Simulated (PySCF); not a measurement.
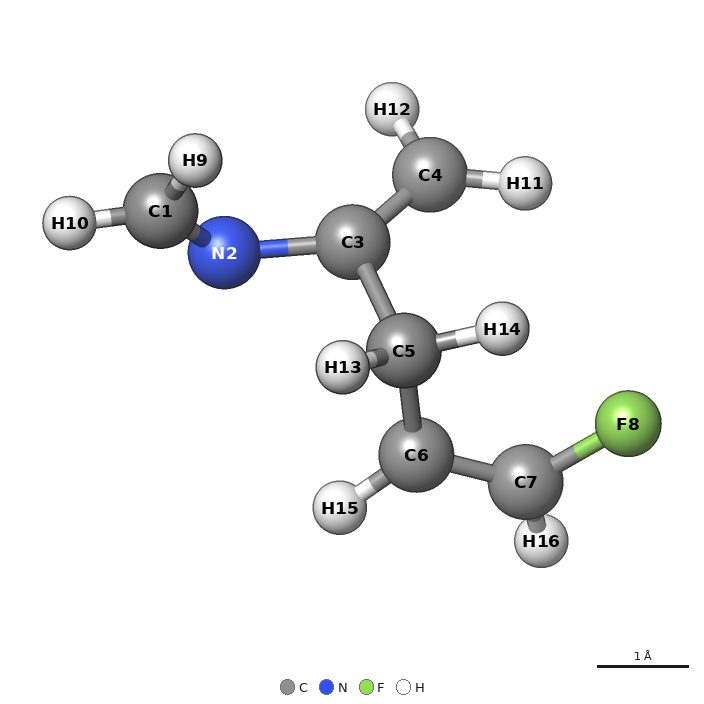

The atoms are numbered. Geometry: a frame of a GFN2-xTB molecular-dynamics simulation, not a minimum.

**How are the neighbours of atom 3 arranged?**

C3 has 3 neighbours (N2 at 1.42, C4 at 1.31, C5 at 1.62 Å); the arrangement is trigonal planar.

**How are the neighbours of atom 1 arranged?**

C1 has 3 neighbours (N2 at 1.23, H9 at 1.11, H10 at 1.02 Å); the arrangement is trigonal planar.

**Describe the coordination of atom 7.**

C7 has 3 neighbours (C6 at 1.32, F8 at 1.39, H16 at 1.12 Å); the arrangement is trigonal planar.

**How are the neighbours of atom 2 arranged?**

N2 has 2 neighbours (C1 at 1.23, C3 at 1.42 Å); the arrangement is bent.

**What is the dihedral angle C5–C6–C7–F8?**

5° in size, that is syn (eclipsed).

The PBE0/pcSseg-1 NMR shielding run behind this (16 atoms in its input) took 58 s on one thread (processor not recorded).
